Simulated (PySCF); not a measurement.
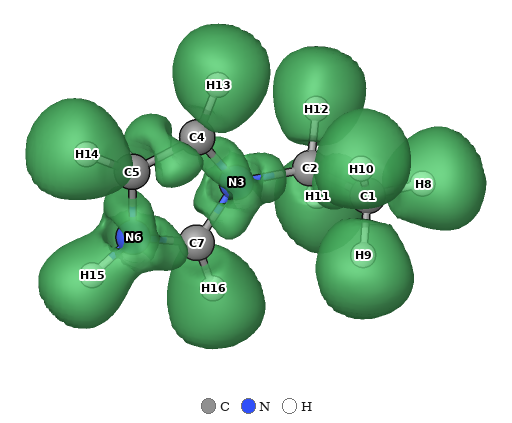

C5H9N2 (charge +1). Isosurface of the electron localisation function at 0.75 (green), seen at a tilt. Core shells and regions of very low density are left out.

Geometry: GFN2-xTB.

All numbers below come from PySCF, PBE0/pcSseg-1, SCF density, gas phase, non-relativistic.

```xyz
16

C    -2.1494   -0.0382    0.3940
C    -1.1919   -0.2097   -0.7816
N     0.1808   -0.0524   -0.3482
C     0.9634   -1.0414    0.1683
C     2.1563   -0.4823    0.5138
N     2.0709    0.8399    0.2040
C     0.8679    1.0813   -0.3138
H    -3.1692   -0.1781    0.0491
H    -2.0668    0.9579    0.8209
H    -1.9462   -0.7713    1.1702
H    -1.4016    0.5333   -1.5530
H    -1.3009   -1.2063   -1.2128
H     0.6306   -2.0564    0.2486
H     3.0309   -0.9271    0.9432
H     2.8038    1.5242    0.3395
H     0.5137    2.0357   -0.6537
```

What do the ELF domains correspond to?

The ELF exceeds this value in two regions between bonded C–C atoms (shared pairs), nine regions around hydrogen nuclei and one region on N in which the atom's valence shell and bonds are merged.

Values along some short contacts:
C–N (1.33 Å): the ELF peaks at about 0.90 between the atoms; a covalent bond. C–C (1.36 Å): the ELF peaks at about 0.95 between the atoms; a covalent bond.

Time and hardware: the PBE0/pcSseg-1 NMR shielding run behind this (16 atoms in its input) needed 24 s of wall time on one thread of Arm Neoverse V2, with a peak memory of 0.74 GiB. The host was shared with other jobs, which can slow a run.
